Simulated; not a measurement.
# KMgPd3: what a guessed cell relaxes into, part 2 of 3

The task: take a trial cell of KMgPd3 to zero force and stress.

DFT PBE, scalar-relativistic, plane waves, PAW.

## Step 3: Rough relaxation on the coarse mesh

input.yaml reads:

```yaml
crystal:
  lattice:
    - [4.63321255, 0.0, 0.0]
    - [0.0, 4.63321255, 0.0]
    - [0.0, 0.0, 4.63321255]
  atoms:
    - { symbol: K, position: [0.0, 0.0, 0.0] }
    - { symbol: Mg, position: [0.5, 0.5, 0.5] }
    - { symbol: Pd, position: [0.5, 0.0, 0.0] }
    - { symbol: Pd, position: [0.0, 0.5, 0.0] }
    - { symbol: Pd, position: [0.0, 0.0, 0.5] }
basis:
  ecutwfc: 420
kpoints:
  mp_grid: { grid: [4, 4, 4] }
hamiltonian:
  xc: pbe
scf:
  occupations: { method: gaussian, width: 0.1 }
  lower_state_search: "off"
output:
  forces: true
  stress: true
  eigenvalues: true
relax:
  adjacent_minimum: "off"
  f_tol: 0.04
  max_steps: 70
  cell: { stress_tol: 0.4 }
```

The run is started by

```
dft run input.yaml --threads 1 --pin off --max-ram 2560MiB --backend cpu --events-out ev --progress --plain --runs-dir out
```

The program printed:

```text
Warning: RAYON_NUM_THREADS=1 ignored (pool sized by the plan → 1); use --threads N
Engine: dft, aarch64-unknown-linux-gnu
Pseudopotentials: kind: paw
Pseudopotential: K, paw, valence charge 9, recommended cutoff 420 eV (normal), K.paw
Pseudopotential: Mg, paw, valence charge 10, recommended cutoff 420 eV (normal), Mg.paw
Pseudopotential: Pd, paw, valence charge 18, recommended cutoff 420 eV (normal), Pd.paw
Functional definition: PBE
  parameter kappa = 0.804
  parameter beta = 0.06672455060314922
  exchange = pbe_x(kappa = kappa, mu = beta*pi^2/3)
  correlation = pbe_c(beta = beta)
Crystal: 5 atoms, lattice volume = 99.460 Å³
Basis set: ecut = 420 eV, 1935 PW (Γ), exchange–correlation on 64×64×64 points (8 copies of the dense FFT grid, shifted against one another)
Bands: 44, of which v1, the nominal top of the filled ones, is band 37 counted from 1 (36 counted from 0)
Symmetry: 48 space group operations
Space group: Pm-3m (ITA 221), of the structure as read, at distance tolerance 4.6e-5 Å
k-points: 10 of 64
Non-local potential: K, projectors of the file, l = 0: 3, l = 1: 2, l = 2: 2
Non-local potential: Mg, projectors of the file, l = 0: 3, l = 1: 2, l = 2: 1
Non-local potential: Pd, projectors of the file, l = 0: 2, l = 1: 2, l = 2: 2, l = 3: 1
PAW form: soft (Blöchl's): semilocal exchange-correlation on the pseudo side does not see the compensation charge
PAW one-centre angular grid: K, 110 points (default); XC on 64 Gauss nodes
PAW one-centre angular grid: Mg, 110 points (default); XC on 64 Gauss nodes
PAW one-centre angular grid: Pd, 590 points (default); XC on 64 Gauss nodes
Initial density: superposition of atomic densities (neutral atoms: chi_scale 0, normalization atom), corrected by the library's trained network
Initial wavefunctions: pseudopotential atomic-orbital guess
Functional: x = pbe(κ = 0.804, μ = 0.2195149727645171), c = pbe(β = 0.06672455060314922)
SCF iter   1: F=—  HF=-24374.190446 eV  |F-HF|=—  |Δ(HF+E_count)|=         —  Δρ=1.48e-2  dr2=1.99e-1  ethr=1.77e-3  ⟨swp⟩=7.2  Hψ=1795  notcnv=0
preconditioner: auto → Resta (q_TF=auto, 2.591 Å⁻¹)  ε∞=9.0  [insulator: Δε(μ)=0.377 eV  Ē_g=8.199 eV  σ=0.100 eV  W_gap=0.99  n_scr=26 (ndim 8)  ℏωp=23.3 eV  f_vac=0.000  D(μ)=0.05/eV (n_scr^D=0)  ε∞_Penn≈9.0]
SCF iter   2: F=—  HF=-24374.150494 eV  |F-HF|=—  |Δ(HF+E_count)|=   4.00e-2  Δρ=8.01e-3  dr2=7.74e-2  ethr=2.73e-4  ⟨swp⟩=1.5  Hψ=573  notcnv=0  defer=1
SCF iter   3: F=—  HF=-24374.125967 eV  |F-HF|=—  |Δ(HF+E_count)|=   2.45e-2  Δρ=2.01e-3  dr2=3.92e-3  ethr=1.06e-4  ⟨swp⟩=2.1  Hψ=638  notcnv=0  defer=1
SCF iter   4: F=—  HF=-24374.125381 eV  |F-HF|=—  |Δ(HF+E_count)|=   5.86e-4  Δρ=7.28e-4  dr2=3.26e-4  ethr=5.37e-6  ⟨swp⟩=2.0  Hψ=570  notcnv=0  defer=1
SCF iter   5: F=—  HF=-24374.125372 eV  |F-HF|=—  |Δ(HF+E_count)|=   8.85e-6  Δρ=1.12e-4  dr2=3.49e-5  ethr=4.47e-7  ⟨swp⟩=2.2  Hψ=558  notcnv=0  defer=1
SCF iter   6: F=—  HF=-24374.125307 eV  |F-HF|=—  |Δ(HF+E_count)|=   6.49e-5  Δρ=2.83e-5  dr2=8.84e-7  ethr=4.78e-8  ⟨swp⟩=2.0  Hψ=622  notcnv=0  defer=11
SCF iter   7: F=—  HF=-24374.125307 eV  |F-HF|=—  |Δ(HF+E_count)|=   5.08e-8  Δρ=9.27e-6  dr2=1.37e-7  ethr=1.37e-10  ⟨swp⟩=9.9  Hψ=1899  notcnv=0
SCF iter   8: F=-24374.125307 eV  HF=-24374.125307 eV  |F-HF|=2.25e-9  |Δ(HF+E_count)|=   2.22e-8  Δρ=2.53e-6  dr2=5.05e-9  ethr=1.37e-10  ⟨swp⟩=4.2  Hψ=1445  notcnv=0
SCF 1 converged in 8 iterations: F = -24374.125307 eV  dr2 = 5.05e-9
relax step   1: F+E_penalty+E_count = -24374.12530715 eV  Δ(F+E_penalty+E_count) = +0.000e0 eV  max|allowed force component| = 2.798e-29 eV/Å  Δτ_max = 0.0000 Å  P = +12.690 GPa  Ω = 99.460 Å³  (8 SCF iters, dr2 threshold 1.00e-7 eV, accepted)
Crystal: 5 atoms, lattice volume = 112.640 Å³
Basis set: ecut = 420 eV, 2205 PW (Γ), exchange–correlation on 64×64×64 points (8 copies of the dense FFT grid, shifted against one another)
Initial density: handed on by an earlier stage of this run
Initial wavefunctions: those handed on with the density
iter 1 solved again at ethr=4.67e-4 eV; its pass at ethr=3.10e-3 eV (dr2=3.41e-1 eV) is discarded
SCF iter   1: F=—  HF=-24374.843332 eV  |F-HF|=—  |Δ(HF+E_count)|=         —  Δρ=1.32e-2  dr2=3.57e-1  ethr=4.67e-4  ⟨swp⟩=1.2  Hψ=1967  notcnv=0
preconditioner: auto → Resta (q_TF=auto, 2.538 Å⁻¹)  ε∞=9.3  [insulator: Δε(μ)=0.191 eV  Ē_g=7.602 eV  σ=0.100 eV  W_gap=0.81  n_scr=26 (ndim 8)  ℏωp=21.8 eV  f_vac=0.000  D(μ)=0.60/eV (n_scr^D=0)  ε∞_Penn≈9.3]
SCF iter   2: F=—  HF=-24374.779361 eV  |F-HF|=—  |Δ(HF+E_count)|=   6.40e-2  Δρ=5.97e-3  dr2=7.65e-2  ethr=4.67e-4  ⟨swp⟩=2.0  Hψ=566  notcnv=0
SCF iter   3: F=—  HF=-24374.761667 eV  |F-HF|=—  |Δ(HF+E_count)|=   1.77e-2  Δρ=1.52e-3  dr2=4.82e-3  ethr=1.05e-4  ⟨swp⟩=2.0  Hψ=609  notcnv=0
SCF iter   4: F=—  HF=-24374.760571 eV  |F-HF|=—  |Δ(HF+E_count)|=   1.10e-3  Δρ=3.07e-4  dr2=2.36e-4  ethr=6.61e-6  ⟨swp⟩=1.9  Hψ=586  notcnv=0
SCF iter   5: F=—  HF=-24374.760410 eV  |F-HF|=—  |Δ(HF+E_count)|=   1.61e-4  Δρ=8.65e-5  dr2=1.75e-5  ethr=3.23e-7  ⟨swp⟩=2.0  Hψ=582  notcnv=0
SCF iter   6: F=—  HF=-24374.760406 eV  |F-HF|=—  |Δ(HF+E_count)|=   4.23e-6  Δρ=3.31e-5  dr2=7.12e-7  ethr=2.40e-8  ⟨swp⟩=2.0  Hψ=737  notcnv=0
SCF iter   7: F=-24374.760405 eV  HF=-24374.760405 eV  |F-HF|=5.42e-8  |Δ(HF+E_count)|=   1.64e-7  Δρ=9.43e-6  dr2=7.59e-8  ethr=6.85e-10  ⟨swp⟩=7.3  Hψ=1696  notcnv=0
SCF 2 converged in 7 iterations: F = -24374.760405 eV  dr2 = 7.59e-8
relax step   2: F+E_penalty+E_count = -24374.76040549 eV  Δ(F+E_penalty+E_count) = -6.351e-1 eV  max|allowed force component| = 7.236e-29 eV/Å  Δτ_max = 0.0000 Å  P = +3.822 GPa  Ω = 112.640 Å³  energy of the carried Pulay correction = -2.692e-3 eV  (7 SCF iters, dr2 threshold 5.00e-7 eV, accepted)
Crystal: 5 atoms, lattice volume = 119.451 Å³
Basis set: ecut = 420 eV, 2325 PW (Γ), exchange–correlation on 64×64×64 points (8 copies of the dense FFT grid, shifted against one another)
iter 1 solved again at ethr=1.22e-4 eV; its pass at ethr=3.10e-3 eV (dr2=8.88e-2 eV) is discarded
SCF iter   1: F=—  HF=-24374.880115 eV  |F-HF|=—  |Δ(HF+E_count)|=         —  Δρ=6.45e-3  dr2=8.93e-2  ethr=1.22e-4  ⟨swp⟩=1.2  Hψ=2249  notcnv=0
preconditioner: auto → Kerker (q_TF=auto, 2.513 Å⁻¹)  [metal: Δε(μ)=0.072 eV  Ē_g=7.271 eV  σ=0.100 eV  W_gap=0.37  n_scr=26 (ndim 8)  ℏωp=21.2 eV  f_vac=0.000  D(μ)=1.28/eV (n_scr^D=6)]
SCF iter   2: F=—  HF=-24374.865866 eV  |F-HF|=—  |Δ(HF+E_count)|=   1.42e-2  Δρ=3.05e-3  dr2=2.16e-2  ethr=1.22e-4  ⟨swp⟩=1.1  Hψ=443  notcnv=0
SCF iter   3: F=—  HF=-24374.861246 eV  |F-HF|=—  |Δ(HF+E_count)|=   4.62e-3  Δρ=7.90e-4  dr2=1.56e-3  ethr=2.96e-5  ⟨swp⟩=2.0  Hψ=514  notcnv=0
SCF iter   4: F=—  HF=-24374.860976 eV  |F-HF|=—  |Δ(HF+E_count)|=   2.70e-4  Δρ=2.11e-4  dr2=1.13e-4  ethr=2.14e-6  ⟨swp⟩=2.1  Hψ=604  notcnv=0
SCF iter   5: F=—  HF=-24374.860846 eV  |F-HF|=—  |Δ(HF+E_count)|=   1.31e-4  Δρ=8.07e-5  dr2=2.19e-5  ethr=1.55e-7  ⟨swp⟩=2.0  Hψ=765  notcnv=0
SCF iter   6: F=—  HF=-24374.860839 eV  |F-HF|=—  |Δ(HF+E_count)|=   6.93e-6  Δρ=3.82e-5  dr2=3.17e-6  ethr=3.01e-8  ⟨swp⟩=2.0  Hψ=724  notcnv=0
SCF iter   7: F=-24374.860838 eV  HF=-24374.860838 eV  |F-HF|=1.35e-8  |Δ(HF+E_count)|=   9.06e-7  Δρ=1.22e-5  dr2=1.61e-7  ethr=6.85e-10  ⟨swp⟩=6.2  Hψ=1712  notcnv=0
SCF 3 converged in 7 iterations: F = -24374.860838 eV  dr2 = 1.61e-7
relax step   3: F+E_penalty+E_count = -24374.86083800 eV  Δ(F+E_penalty+E_count) = -1.004e-1 eV  max|allowed force component| = 4.497e-29 eV/Å  Δτ_max = 0.0000 Å  P = +1.115 GPa  Ω = 119.451 Å³  energy of the carried Pulay correction = -3.957e-3 eV  (7 SCF iters, dr2 threshold 5.00e-7 eV, accepted)
Crystal: 5 atoms, lattice volume = 123.346 Å³
Basis set: ecut = 420 eV, 2469 PW (Γ), exchange–correlation on 64×64×64 points (8 copies of the dense FFT grid, shifted against one another)
iter 1 solved again at ethr=3.70e-5 eV; its pass at ethr=3.10e-3 eV (dr2=2.70e-2 eV) is discarded
SCF iter   1: F=—  HF=-24374.878124 eV  |F-HF|=—  |Δ(HF+E_count)|=         —  Δρ=3.56e-3  dr2=2.81e-2  ethr=3.70e-5  ⟨swp⟩=1.1  Hψ=1885  notcnv=0
preconditioner: auto → Resta (q_TF=auto, 2.500 Å⁻¹)  ε∞=9.7  [insulator: Δε(μ)=0.284 eV  Ē_g=7.091 eV  σ=0.100 eV  W_gap=0.63  n_scr=26 (ndim 8)  ℏωp=20.9 eV  f_vac=0.000  D(μ)=1.44/eV (n_scr^D=6)  ε∞_Penn≈9.7]
SCF iter   2: F=—  HF=-24374.873496 eV  |F-HF|=—  |Δ(HF+E_count)|=   4.63e-3  Δρ=1.57e-3  dr2=5.86e-3  ethr=3.70e-5  ⟨swp⟩=1.3  Hψ=447  notcnv=0
SCF iter   3: F=—  HF=-24374.872294 eV  |F-HF|=—  |Δ(HF+E_count)|=   1.20e-3  Δρ=3.75e-4  dr2=2.96e-4  ethr=8.02e-6  ⟨swp⟩=2.0  Hψ=528  notcnv=0
SCF iter   4: F=—  HF=-24374.872186 eV  |F-HF|=—  |Δ(HF+E_count)|=   1.08e-4  Δρ=7.81e-5  dr2=1.12e-5  ethr=4.06e-7  ⟨swp⟩=2.1  Hψ=626  notcnv=0
SCF iter   5: F=—  HF=-24374.872186 eV  |F-HF|=—  |Δ(HF+E_count)|=   4.39e-7  Δρ=1.97e-5  dr2=5.85e-7  ethr=1.54e-8  ⟨swp⟩=2.0  Hψ=650  notcnv=0
SCF iter   6: F=-24374.872186 eV  HF=-24374.872186 eV  |F-HF|=5.20e-8  |Δ(HF+E_count)|=   2.33e-8  Δρ=6.80e-6  dr2=8.22e-8  ethr=6.85e-10  ⟨swp⟩=5.0  Hψ=1591  notcnv=0
SCF 4 converged in 6 iterations: F = -24374.872186 eV  dr2 = 8.22e-8
relax step   4: F+E_penalty+E_count = -24374.87218614 eV  Δ(F+E_penalty+E_count) = -1.135e-2 eV  max|allowed force component| = 1.720e-29 eV/Å  Δτ_max = 0.0000 Å  P = -0.093 GPa  Ω = 123.346 Å³  energy of the carried Pulay correction = -4.646e-3 eV  (6 SCF iters, dr2 threshold 5.00e-7 eV, accepted)
Basis set: ecut = 420 eV, 2469 PW (Γ), exchange–correlation on 72×72×72 points (8 copies of the dense FFT grid, shifted against one another)
Initial wavefunctions: pseudopotential atomic-orbital guess (no wavefunctions were taken with the density)
iter 1 solved again at ethr=7.88e-7 eV; its pass at ethr=3.10e-3 eV (dr2=5.75e-4 eV) is discarded
SCF iter   1: F=—  HF=-24374.880171 eV  |F-HF|=—  |Δ(HF+E_count)|=         —  Δρ=4.85e-4  dr2=2.89e-5  ethr=7.88e-7  ⟨swp⟩=3.0  Hψ=2860  notcnv=0
preconditioner: auto → Resta (q_TF=auto, 2.500 Å⁻¹)  ε∞=9.8  [insulator: Δε(μ)=0.267 eV  Ē_g=7.058 eV  σ=0.100 eV  W_gap=0.57  n_scr=26 (ndim 8)  ℏωp=20.9 eV  f_vac=0.000  D(μ)=1.42/eV (n_scr^D=6)  ε∞_Penn≈9.8]
SCF iter   2: F=—  HF=-24374.881355 eV  |F-HF|=—  |Δ(HF+E_count)|=   1.18e-3  Δρ=2.37e-4  dr2=6.05e-6  ethr=3.96e-8  ⟨swp⟩=2.0  Hψ=759  notcnv=0
SCF iter   3: F=—  HF=-24374.881670 eV  |F-HF|=—  |Δ(HF+E_count)|=   3.15e-4  Δρ=6.22e-5  dr2=6.99e-7  ethr=8.28e-9  ⟨swp⟩=2.1  Hψ=606  notcnv=0
SCF iter   4: F=—  HF=-24374.881690 eV  |F-HF|=—  |Δ(HF+E_count)|=   2.02e-5  Δρ=2.37e-6  dr2=5.75e-9  ethr=9.57e-10  ⟨swp⟩=2.0  Hψ=611  notcnv=0
iter 5 did not close the SCF: its close was put off for the readings that it lacked (scf_convergence_deferred on its scf_iter line)
SCF iter   5: F=-24374.881690 eV  HF=-24374.881690 eV  |F-HF|=2.33e-10  |Δ(HF+E_count)|=   1.42e-8  Δρ=7.00e-7  dr2=1.14e-9  ethr=7.88e-12  ⟨swp⟩=2.6  Hψ=758  notcnv=0
SCF iter   6: F=-24374.881690 eV  HF=-24374.881690 eV  |F-HF|=4.37e-11  |Δ(HF+E_count)|=  1.46e-11  Δρ=2.19e-7  dr2=9.32e-11  ethr=1.56e-12  ⟨swp⟩=2.5  Hψ=1419  notcnv=0
SCF 5 converged in 6 iterations: F = -24374.881690 eV  dr2 = 9.32e-11
relax step   5: F+E_penalty+E_count = -24374.88169030 eV  Δ(F+E_penalty+E_count) = -9.504e-3 eV  max|allowed force component| = 2.211e-29 eV/Å  Δτ_max = 0.0000 Å  P = +0.121 GPa  Ω = 123.346 Å³  stress off target by 1.21e-1 GPa  SCF on the basis re-selected at this cell (its energy is not comparable with the rows above)  (6 SCF iters)
basis re-selected at this cell: Δ(F+E_penalty+E_count) = -9.504e-3 eV, ΔP = +0.214 GPa vs the last step (what re-selecting the basis moved, of the pressure what is left beyond the Pulay correction that the steps carried, after the strain that the cell walked since its last selection, with what the two solves' SCF thresholds leave and, on support functions, any second-order correction that the steps lacked; it is no measure of the basis error at this ecutwfc). The dense FFT grid was sized anew with the basis: this SCF ran on 36×36×36 points, the steps before it on 32×32×32, so part of this shift can come from that change (see relax.cell in the input reference). This SCF's stress stands 1.21e-1 GPa from its target on what of the cell is left free (relax.cell.stress_tol is 4.00e-1 GPa) and its largest allowed force component is 2.21e-29 eV/Å (relax.f_tol is 4.00e-2 eV/Å): within both
SCF converged after 6 iterations
Free energy (F): -24374.881690 eV
Harris-Foulkes:  -24374.881690 eV  (|F-HF|=4.37e-11)
Internal energy: -24374.874574 eV  (E = F + TS)
E sigma→0 (E₀):  -24374.878132 eV
Entropy (-TS):   -0.007117 eV (-1.423 meV/atom)
Fermi energy:    8.448916 eV
--- Per-component energies (eV) ---
  E_band       = -1377.421394
  E_kinetic    = 1883.295349
  E_local      = -10672.617640  (includes V_loc(G=0)·N_el)
  E_nonlocal   = 772.417696
  E_hartree    = 4265.865722
  E_xc         = -664.630428
  E_vxc        = -829.437106  (∫ρ·V_xc dr)
  E_paw        = -12336.039610  (= ΣΔE_a)
  E_vpaw       = -1062.811948  (= ΣTr[D̂ρ^β])
  E_aug_tail   = 0.000558  (compensation charges beyond the density's cutoff)
  E_ewald      = -7623.166219
  E_smearing   = -0.007117  (= −TS)
  E_closure    = -0.000000  (closes the sum)
  Σ components = -24374.881690   (vs F -24374.881690, Δ=0.00e0)
--- Forces (eV/Å), atoms counted from 1 ---
  atom   1  K     -0.00000000    -0.00000000    -0.00000000
  atom   2  Mg     0.00000000    -0.00000000    -0.00000000
  atom   3  Pd     0.00000000    -0.00000000    -0.00000000
  atom   4  Pd     0.00000000     0.00000000     0.00000000
  atom   5  Pd     0.00000000     0.00000000     0.00000000
  max |Σ_I F_I| component: 2.47e-29 eV/Å
--- Stress (GPa, compression-positive) ---
        0.120921      -0.000000      -0.000000
       -0.000000       0.120921      -0.000000
       -0.000000       0.000000       0.120921
  P = ⅓ Tr σ = 0.1209 GPa (1.209 kbar)
--- Band table (eV; the first three rows and the last of 10) ---
  k-point 0: bands = ["-74.7264", "-74.7250", "-74.7250", "-68.3044", "-40.6514", "-40.6514", "-40.6514", "-40.4726", "-40.4726", "-40.4726", "-40.4711", "-40.4711", "-40.4711", "-35.0590", "-35.0590", "-35.0590", "-21.4591", "-5.1624", "-5.1624", "-5.1624", "4.1353", "5.6425", "5.6425", "5.6425", "6.3033", "6.3033", "6.3672", "6.3672", "6.6142", "7.0750", "7.0750", "7.0750", "7.5172", "7.5172", "7.5172", "7.6552", "10.4688", "10.4688", "10.4688", "10.9596", "10.9596", "12.2297", "16.2080", "16.2080"]
  k-point 1: bands = ["-74.7262", "-74.7252", "-74.7250", "-68.3044", "-40.6517", "-40.6513", "-40.6513", "-40.4728", "-40.4724", "-40.4724", "-40.4713", "-40.4713", "-40.4711", "-35.0590", "-35.0590", "-35.0590", "-21.4458", "-5.3217", "-5.1709", "-5.1709", "4.5412", "5.6848", "5.8497", "5.8497", "6.2616", "6.3592", "6.5042", "6.5095", "6.9498", "7.0054", "7.0054", "7.0240", "7.2634", "7.2634", "7.5174", "7.5276", "8.4888", "11.0477", "11.0477", "11.0803", "11.8030", "14.1170", "14.3230", "14.4892"]
  k-point 2: bands = ["-74.7259", "-74.7255", "-74.7250", "-68.3044", "-40.6520", "-40.6512", "-40.6512", "-40.4730", "-40.4720", "-40.4720", "-40.4718", "-40.4718", "-40.4711", "-35.0590", "-35.0590", "-35.0590", "-21.4325", "-5.4736", "-5.1793", "-5.1793", "5.4261", "5.7227", "5.7306", "6.1677", "6.1677", "6.3686", "6.5298", "6.7948", "6.8079", "6.8079", "6.9694", "7.0505", "7.0505", "7.1142", "7.3056", "7.5176", "7.8667", "11.2758", "12.1379", "12.1379", "12.4005", "12.9325", "12.9325", "13.2778"]
  k-point 9: bands = ["-74.7255", "-74.7255", "-74.7255", "-68.3044", "-40.6709", "-40.6425", "-40.6425", "-40.4785", "-40.4785", "-40.4785", "-40.4657", "-40.4657", "-40.4657", "-35.0590", "-35.0590", "-35.0590", "-21.3793", "-5.5042", "-5.5042", "-5.5042", "5.5757", "6.2769", "6.2769", "6.2769", "6.6009", "6.6009", "6.6009", "7.2587", "7.2587", "7.4570", "7.4570", "7.4570", "7.5344", "7.5344", "7.5344", "8.4618", "8.4618", "8.4618", "10.0098", "10.6684", "10.6684", "10.6684", "11.5412", "14.9101"]
--- Relaxed structure (4 steps of the walk, 4 accepted, 1 SCFs on fresh bases) ---
  F+E_penalty+E_count = -24374.88169030 eV   max|allowed force component| = 2.211e-29 eV/Å   (the final SCF, on the basis selected at the relaxed cell)
  cell:  # Å, volume = 123.3461 Å³
    - [4.977850392522393, -3.579019813319613e-33, 1.2839532962581572e-34]
    - [-3.579019813319613e-33, 4.977850392522393, 0.0]
    - [-1.2839532962581572e-34, 0.0, 4.977850392522393]
  atoms:
    - { symbol: K, position: [-9.699180619004748e-36, -1.731996538894489e-36, -1.0391979235131202e-36] }
    - { symbol: Mg, position: [0.5, 0.5, 0.5] }
    - { symbol: Pd, position: [0.5, 5.041903349117918e-47, 4.156791693876052e-36] }
    - { symbol: Pd, position: [-2.7711944626832745e-36, 0.5, 2.424795154779935e-36] }
    - { symbol: Pd, position: [-2.771194462481644e-36, -1.7319965393229548e-36, 0.5] }
```

It took 13 s on 1 thread of Arm Neoverse V2, shared host; peak memory 0.38 GiB.

Relaxation path:

```csv
step,energy from step 1 (eV/cell),largest force component (eV/Å),pressure (GPa),volume (Å³)
1,0.0000,0.0000,12.69,99.46
2,-0.6351,0.0000,3.82,112.64
3,-0.7355,0.0000,1.12,119.45
4,-0.7469,0.0000,-0.09,123.35
5,-0.7564,0.0000,0.12,123.35
```

Step 1 is the start. Step 5 repeats the geometry before it on a plane-wave basis chosen anew for that cell, so its energy need not be comparable with the rows above.

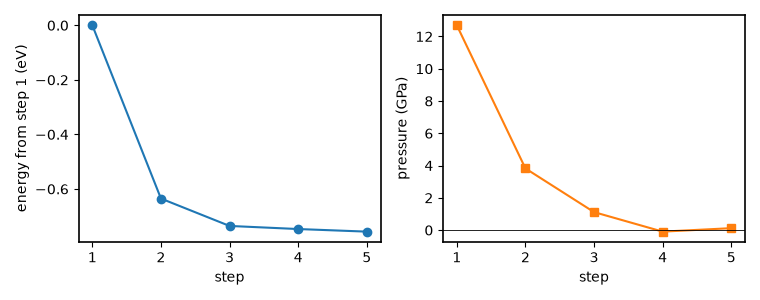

Energy and pressure along the relaxation.

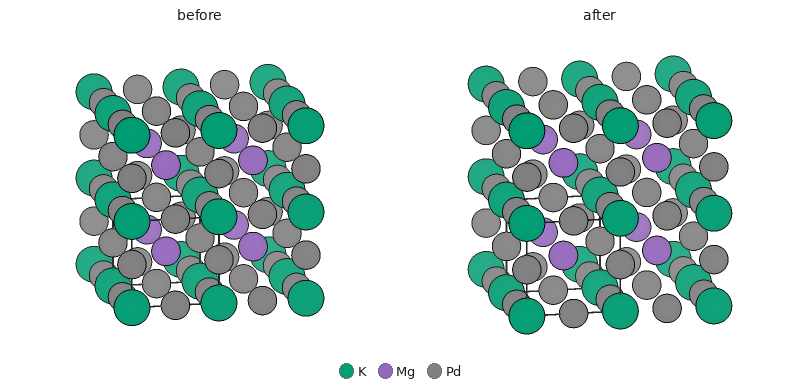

Before and after, at one scale.

|  | before | after | change |
| --- | --- | --- | --- |
| a (Å) | 4.633 | 4.978 | +7.4 % |
| b (Å) | 4.633 | 4.978 | +7.4 % |
| c (Å) | 4.633 | 4.978 | +7.4 % |
| volume (Å³/atom) | 19.89 | 24.67 | +24.0 % |
| shortest distance (Å) | 2.317 | 2.489 | +7.4 % |
| space group (0.01 Å) | Pm-3m | Pm-3m | same |

The run keeps the 48 symmetry operations of the start, so it could not have lowered the symmetry.

## Step 4: Spin check on a coarse mesh

input.yaml reads:

```yaml
crystal:
  lattice:
    - [4.9778503925, 0.0, 0.0]
    - [0.0, 4.9778503925, 0.0]
    - [0.0, 0.0, 4.9778503925]
  atoms:
    - { symbol: K, position: [0.0, 0.0, 0.0] }
    - { symbol: Mg, position: [0.5, 0.5, 0.5] }
    - { symbol: Pd, position: [0.5, 0.0, 0.0], spin: 1.0 }
    - { symbol: Pd, position: [0.0, 0.5, 0.0], spin: 1.0 }
    - { symbol: Pd, position: [0.0, 0.0, 0.5], spin: 1.0 }
basis:
  ecutwfc: 420
kpoints:
  mp_grid: { grid: [4, 4, 4] }
hamiltonian:
  xc: pbe
scf:
  occupations: { method: gaussian, width: 0.1 }
  lower_state_search: "off"
output:
  forces: true
  stress: true
  eigenvalues: true
  populations: true
magnetization:
  spin_polarized: true
```

The run is started by

```
dft run input.yaml --threads 1 --pin off --max-ram 2560MiB --backend cpu --events-out ev --progress --plain --runs-dir out
```

The program printed, cut to the lines that bear on the results:

```text
[...]
SCF converged after 14 iterations
Magnetization: 0.0000 μB (36.5000 up, 36.5000 down)
Absolute magnetization: 0.0000 μB (∫|ρ↑−ρ↓|, with the PAW one-centre terms)
Spin contamination: 0.0000 ħ² per cell (⟨S²⟩ above its minimum at these occupations)
[...]
        0.000000       0.120907      -0.000000
        0.000000       0.000000       0.120907
  P = ⅓ Tr σ = 0.1209 GPa (1.209 kbar)
--- Band table (eV; the first three rows and the last of 20) ---
[...]
--- Löwdin populations: 5 sites ---
  site symbol       q [e]    m [muB]
     0      K      9.4549     0.0000
     1     Mg      9.3125     0.0000
     2     Pd     17.7695    -0.0000
     3     Pd     17.7695    -0.0000
     4     Pd     17.7695    -0.0000
  spilling = 0.012659 (of n_electrons = 73.000000)
```

Wall time 10 s (1 thread of Arm Neoverse V2, shared host); peak memory 0.41 GiB.

Site by site:

```
atom  Löwdin electrons
  K1              9.45
 Mg2              9.31
 Pd3             17.77
 Pd4             17.77
 Pd5             17.77
```

The Löwdin counts miss 0.92 of the 73 electrons, which the atomic orbitals do not span, so they are no charges.

The same cell is solved with trial moments on Pd. The largest site moment that stays is 0.00 μB and the cell's total 0.00 μB. The workflow keeps spin only above 0.25 μB on a site, so the next run goes without spin.

[end of part 2 of 3]
